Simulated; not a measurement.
# Calculations on CH2SiTe

Part 1: Relaxation

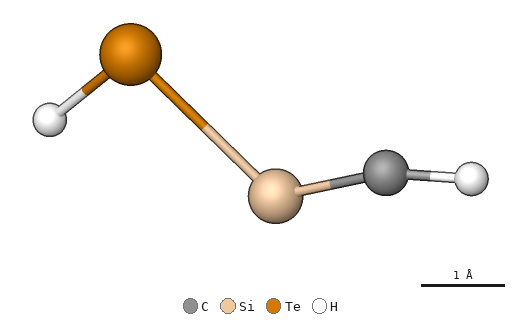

Starting structure of CH$_{2}$SiTe. The picture is a ball-and-stick view, seen at a tilt.

These are results of an electronic-structure code, RKS PBE0-D4/def2-TZVP, not measurements.

Input
```yaml
crystal:
  periodic: [false, false, false]
  atoms:
    - {symbol: C, position_ang: [-1.602228, -0.387961, -0.068215]}
    - {symbol: Si, position_ang: [-0.081427, -0.189845, -0.674810]}
    - {symbol: Te, position_ang: [1.695044, -0.257196, 1.030501]}
    - {symbol: H, position_ang: [-2.652283, -0.634040, -0.080756]}
    - {symbol: H, position_ang: [2.870884, -0.020194, -0.116502]}
basis:
  gaussian: {orbitals: def2-TZVP}
hamiltonian: {xc: pbe0, dispersion: d4}
relax: {f_tol: 0.005, max_steps: 200, constraints: [{sites: [3, 0, 1, 2]}]}
```

What does the optimiser find from here?

Answer. Si2 moves most after the best rigid fit: 0.042 Å. By element the largest moves are Si 0.042 Å, H 0.036 Å, Te 0.022 Å, C 0.005 Å. After 3 geometry steps the energy has fallen by 0.10 kJ/mol. The largest force component goes from 0.018 to 0.0021 eV/Å. The run took of the order of 19 core-seconds on a shared host.

Step by step:

| step | E − E(0), kJ/mol | largest force component, eV/Å |
| --- | --- | --- |
| 0 | 0.00 | 0.0179 |
| 1 | -0.03 | 0.0144 |
| 2 | -0.09 | 0.0304 |
| 3 | -0.10 | 0.0021 |

Final geometry:

```xyz
5

C    -1.6018   -0.3836   -0.0697
Si   -0.0775   -0.2310   -0.6807
Te    1.6970   -0.2788    1.0273
H    -2.6561   -0.6111   -0.0757
H     2.8683    0.0154   -0.1110
```

Part 2: Relaxation

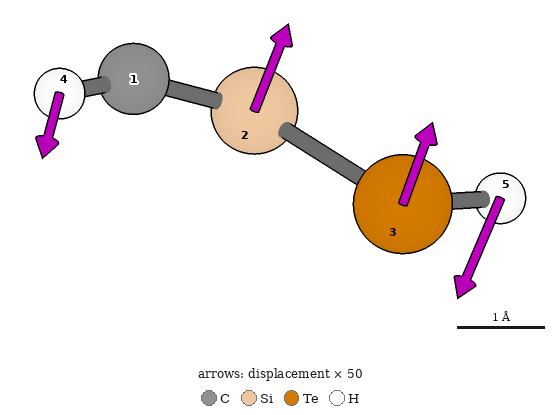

This is a constrained relaxation of CH2SiTe. The starting structure is drawn; purple arrows show the displacements, magnified 50 times. The two geometries are superimposed by the best rigid fit.

Style: ball-and-stick. Shown from a free direction.

Method: RKS PBE0-D4/def2-TZVP. (force threshold 0.005 eV/Å; at most 200 steps)

What did the optimiser do to the structure, and how much energy did it gain?

Answer. The energy falls by 0.001 eV in 4 accepted moves (5 points after the start). The largest force component goes from 0.012 to 0.00056 eV/Å. The line search rejected the trial step at point 4 of the run, counted from 0. The forces were under the threshold at step 2 (counted from 0), but the run went on from there. H5 moves most after the best rigid fit: 0.027 Å. Largest moves by element: H 0.027 Å, Si 0.023 Å, Te 0.022 Å, C 0.002 Å.

Part 3: Scan

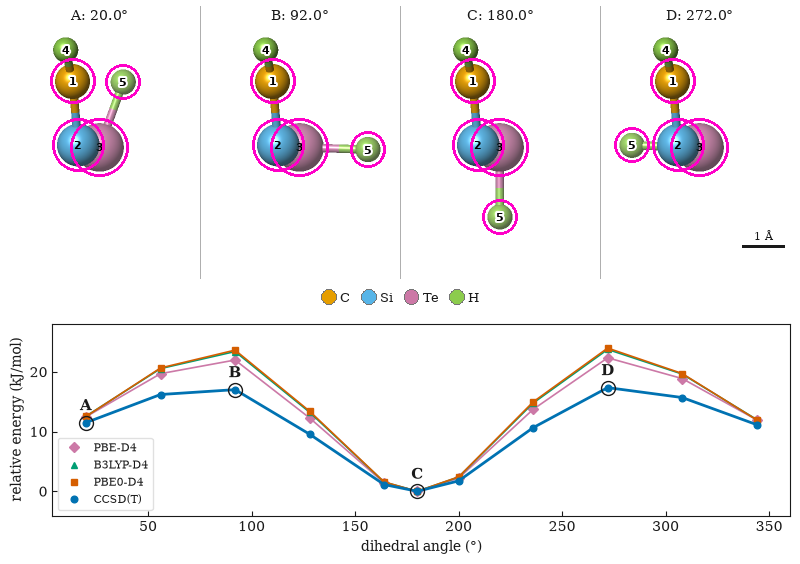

Energy scan for CH₂SiTe, in which the C1–Si2–Te3–H5 dihedral angle is varied, with the rest of the molecule carried along rigidly. The lettered frames are marked on the plot, at the values of CCSD(T). Style: ball-and-stick. Shown almost along the central bond. The ringed atoms are those of the scanned coordinate.

Single-point energies from the program with CCSD(T), PBE0-D4, B3LYP-D4, PBE-D4 in the def2-TZVPP basis, on geometries moved rigidly from the minimum at PBE0-D4/def2-TZVP. Coupled cluster with a frozen core. Elements past krypton carry the basis set's effective core potentials. Energies are counted from the PBE0-D4/def2-TZVP minimum geometry at the same level.

### Read off the main features of the energy profile.

With CCSD(T): the lowest computed point lies at the dihedral 180.0° (0.0 kJ/mol). Local maxima lie at 92.0° (17.0 kJ/mol), 272.0° (17.4 kJ/mol). The highest point, at 272.0°, lies 17.4 kJ/mol above the lowest and gives an upper estimate of the barrier to rotation, since the rotor is rigid. At 272.0° the levels give CCSD(T) 17.4 kJ/mol, PBE-D4 22.3 kJ/mol, B3LYP-D4 23.7 kJ/mol, PBE0-D4 24.0 kJ/mol. Closest to CCSD(T) there is PBE-D4. At 20.0° to 344.0° the mean-field solution behind CCSD(T) isn't stable (a lower one of broken symmetry exists), so those energies are less reliable. The T1 diagnostic reaches 0.043, so the single-reference result is less sure there.

Part 4: Scan

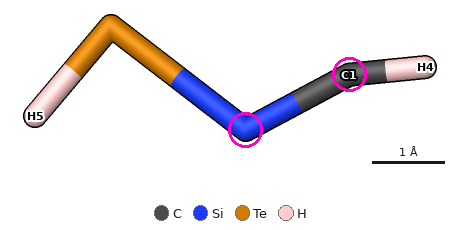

Energy scan for CH₂SiTe, in which the C1–Si2 distance is varied, with all other coordinates relaxed. The picture shows the minimum geometry. The ringed atoms are those of the scanned coordinate. A stick model, seen at a tilt.

Single-point energies from the program with r2SCAN-D4, PBE-D4, B3LYP-D4, CCSD(T) in the def2-TZVPP basis, on geometries relaxed under the constraint at PBE0-D4/def2-TZVP. Coupled cluster with a frozen core. Elements past krypton carry the basis set's effective core potentials. Energies are counted from the PBE0-D4/def2-TZVP minimum geometry at the same level.

```xyz
5

C    -1.6022   -0.3880   -0.0682
Si   -0.0814   -0.1898   -0.6748
Te    1.5613    0.6091    0.9780
H    -2.6523   -0.6340   -0.0808
H     2.7747    0.6028   -0.1542
```

Give the energy at each point (the distance: 1.418, 1.467, 1.538, 1.621, 1.649, 1.713, 1.812, 1.918, 2.028, 2.144 Å).

Energies in kcal/mol.

```tsv
distance (Å)	r2SCAN-D4	PBE-D4	B3LYP-D4	CCSD(T)
1.418	32.7	35.1	32.9	35.6
1.467	18.7	20.5	19.1	20.9
1.538	6.2	7.3	6.5	7.4
1.621	0.3	0.6	0.5	0.6
1.649	0.0	0.0	0.0	0.0
1.713	1.5	1.0	1.2	1.2
1.812	8.4	7.1	7.4	8.0
1.918	18.7	17.0	16.5	19.7
2.028	−7.6	−10.9	−6.7	−7.7
2.144	5.4	1.0	6.4	4.6
```

With r2SCAN-D4: the lowest computed point lies at the distance 2.028 Å (−7.6 kcal/mol). Further local minima among the points: 1.649 Å (0.0 kcal/mol). A local maximum lies at 1.918 Å (18.7 kcal/mol). At the ends of the scan the energy is 32.7 kcal/mol (1.418 Å) and 5.4 kcal/mol (2.144 Å). At 1.418 Å the levels give r2SCAN-D4 32.7 kcal/mol, B3LYP-D4 32.9 kcal/mol, PBE-D4 35.1 kcal/mol, CCSD(T) 35.6 kcal/mol. Closest to CCSD(T) there is PBE-D4. At 1.418 Å to 2.144 Å the mean-field solution behind CCSD(T) isn't stable (a lower one of broken symmetry exists), so those energies are less reliable. The T1 diagnostic reaches 0.048, so the single-reference result is less sure there.

As a plot:

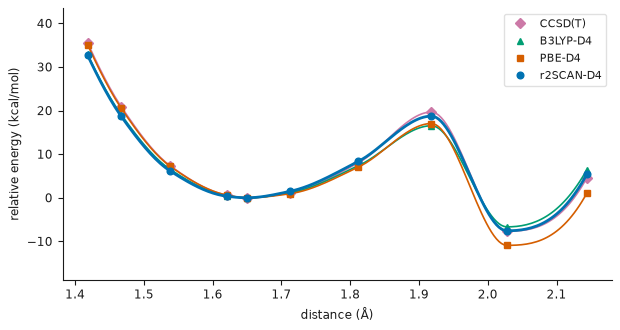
